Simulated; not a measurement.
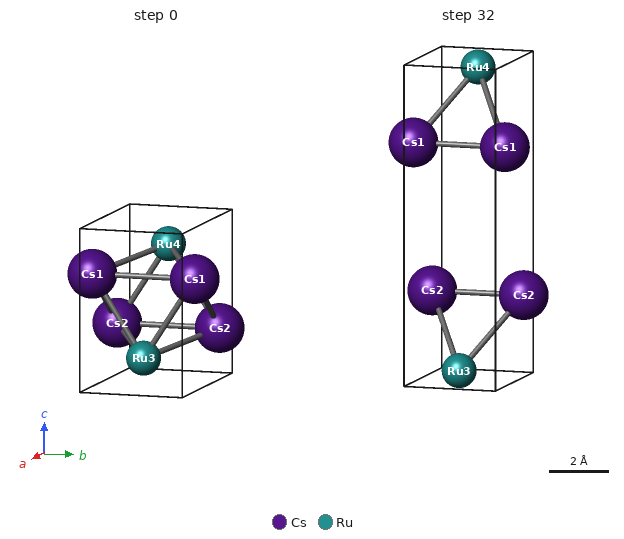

The structure of solid CsRu (built on the AuCd (B19)_51 type) (coarse preliminary run) before (left) and after (right) a relaxation, at one scale.

A ball-and-stick model of the cell of the calculation, seen slightly off an axis.

Case: AuCd (B19) type (Pmma, No. 51).

All numbers below come from an electronic-structure code, DFT PBE, scalar-relativistic, plane waves, PAW. Set-up: plane-wave cutoff 420 eV; k-point mesh 4 × 6 × 4; occupations gaussian; smearing width 0.1 eV; no spin polarisation; cell and atoms relaxed; force threshold 0.04 eV/Å; at most 70 steps.

> Summarise the run.

Over 28 accepted moves (32 points after the start) the energy falls by 1190 meV per atom. The largest force component goes from 1.2 to 0.015 eV/Å. Pressure: −2.62 GPa at the start and −0.02 GPa at the end. The SCF was repeated 4 times at an unchanged geometry on a basis and grid sized afresh for the cell, which shifted the energy by 75.5 meV per atom at most. The largest moves relative to the cell, 1.63 Å, are those of Ru3 and Ru4. Ru3 goes along −c. Largest moves by element: Ru 1.63 Å, Cs 0.64 Å. The volume changes by +32.7 %, with a 5.578 → 4.221 Å (−24.3 %), b 3.691 → 3.298 Å (−10.7 %), c 5.695 → 11.176 Å (+96.2 %). Near-neighbour distances that change, for instance: Cs1–Ru3 3.389 → 8.023 Å, Cs1–Cs2 3.509 → 5.862 Å, Ru3–Ru4 3.516 → 2.311 Å, Cs1–Cs1 3.691 → 3.298 Å. Near contacts open: Cs1–Cs2 (3.51 → 5.86 Å), Cs1–Ru3 (3.39 → 8.02 Å), Cs2–Ru4 (3.39 → 8.02 Å). The space group stays Pmma (No. 51). Cost: 3.7 min on 1 thread of Arm Neoverse V2, with other jobs on the host, peak memory 0.47 GiB.
